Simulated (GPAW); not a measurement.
# Eigenchannels: Ge chain with one bond drawn out by 0.2 Å

The transmission of a Ge chain with one bond drawn out by 0.2 Å is taken apart here into eigenchannels, independent ways through the junction (PBE in GPAW, DZP basis). They are numbered by size at each energy, so that one number can stand for different waves at different energies. The atoms stand where they were built, without relaxation. Both spins are treated alike.

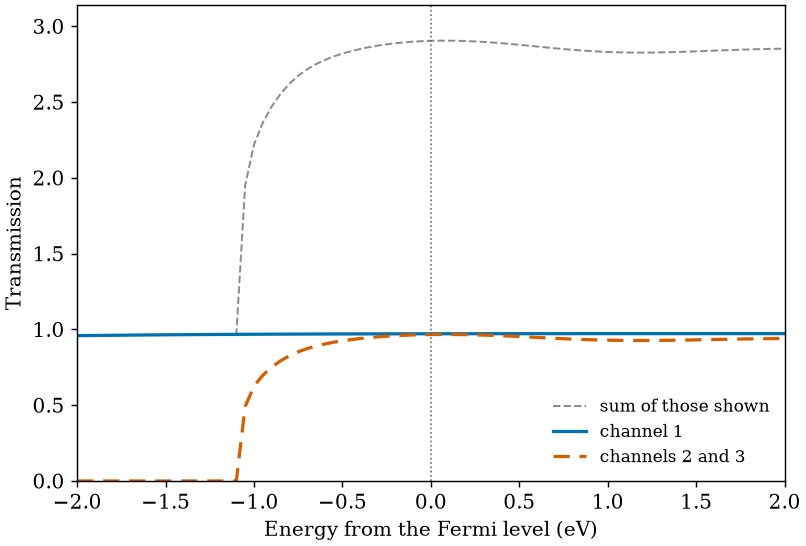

At the Fermi level channel 1, channel 2 and channel 3 pass 0.97, 0.97 and 0.97 of an electron wave for each spin. In this window channel 2 passes more than a tenth only from −1.05 eV on. The leads are straight, evenly spaced chains, which a free chain of such atoms needn't be.

Values given without a source come from calculations.

The run (GPAW, transmission, PBE, LCAO, Ge, 10 atoms, k-mesh 1×1×3, basis dzp, transverse mesh 1×1) took 47 s on 1 thread of AMD EPYC 7R43 (Zen 3), shared host.
